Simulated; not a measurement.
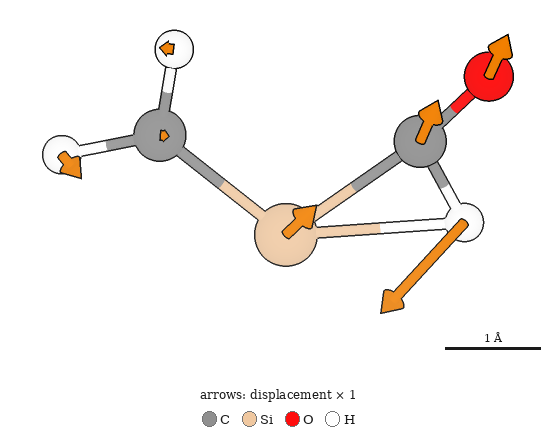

This is a relaxation of C₂H₃OSi (charge +1). The starting structure is drawn; orange arrows show the displacements, at their true length. The two geometries are superimposed by the best rigid fit.

A ball-and-stick model, seen at a tilt.

The run was meant to prepare an end point of a later path (hydrogen shift) calculation, from a guessed geometry; whether the relaxed structure still is that end point isn't judged here.

Computed with RKS revPBE-D4/def2-SVP.

The input:
```yaml
crystal:
  periodic: [false, false, false]
  atoms:
    - { symbol: C, position_ang: [-0.65258, 1.00652, -0.3664] }
    - { symbol: Si, position_ang: [0.65361, 0.26718, 0.55528] }
    - { symbol: C, position_ang: [0.34493, -1.53002, 0.04798] }
    - { symbol: O, position_ang: [0.04338, -2.53518, -0.34089] }
    - { symbol: H, position_ang: [-0.84318, 2.07191, -0.36128] }
    - { symbol: H, position_ang: [-1.33082, 0.43091, -0.9867] }
    - { symbol: H, position_ang: [1.19309, -1.55134, 0.73228] }
total_charge: 1
basis:
  gaussian: { orbitals: def2-SVP }
hamiltonian:
  xc: revpbe
  dispersion: d4
relax:
  f_tol: 0.02
  max_steps: 50
```

Launched with:
```bash
dft run input.yaml --threads 1 --pin off --max-ram 2048MiB --backend cpu --events-out ev --progress --plain --runs-dir out
```

What did the optimiser do to the structure, and how much energy did it gain?

Over 16 accepted moves (17 points after the start) the energy falls by 101.4 kcal/mol. Largest force component: 6.8 eV/Å at the start, 0.013 eV/Å at the end. The line search rejected the trial step at point 12 of the run, counted from 0. H7 moves most after the best rigid fit: 1.49 Å. Largest moves by element: H 1.49 Å, O 0.59 Å, C 0.57 Å, Si 0.52 Å. Near-neighbour distances that change, for instance: C3–H7 1.090 → 2.787 Å, Si2–H7 1.905 → 1.481 Å, C1–Si2 1.761 → 1.732 Å, C1–H5 1.082 → 1.105 Å. Bonds break: C3–H7 (1.09 → 2.79 Å). Bond angles that change, for instance: C1–Si2–C3 97.9° → 107.1°, Si2–C3–O4 171.8° → 177.9°, H5–C1–H6 114.5° → 116.6°.

The revPBE-D4/def2-SVP relaxation behind this (7 atoms in its input) took 60 s (wall time) on one thread (processor not recorded). The program was a development build.
